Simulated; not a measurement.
# Honeycomb SnTe bilayer, like faces together from above and from the side

Honeycomb SnTe bilayer, like faces together; a = 4.228 Å in the plane. Cell and atoms were relaxed with PBE with D3(BJ) dispersion.

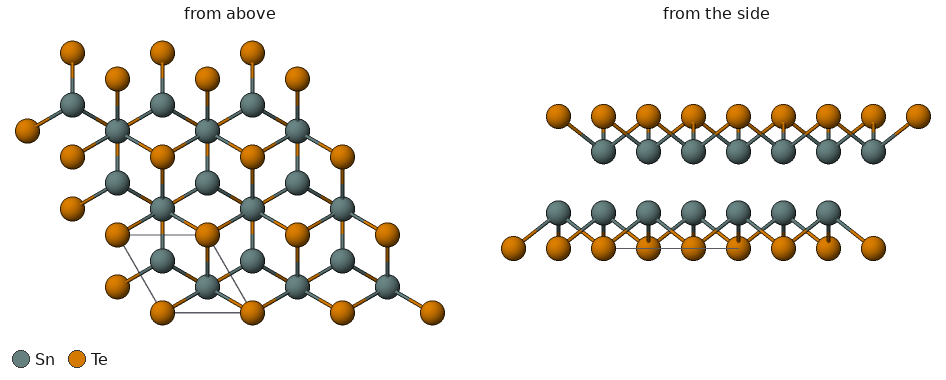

Two layers lie on one another. The gap between them, from the highest nuclei of one to the lowest of the next, measures 2.88 Å, and no bonds cross it. The closest atoms on its two sides are 3.77 Å apart. Each Sn has three Te neighbours, 2.95–2.96 Å away.

Measured cost: 38 s on 4 threads of AMD EPYC 9R45 (Zen 5), shared host (cell relaxation, PBE-D3(BJ), SnTe, 4 atoms, k-mesh 12×12×1, cutoff 420 eV).
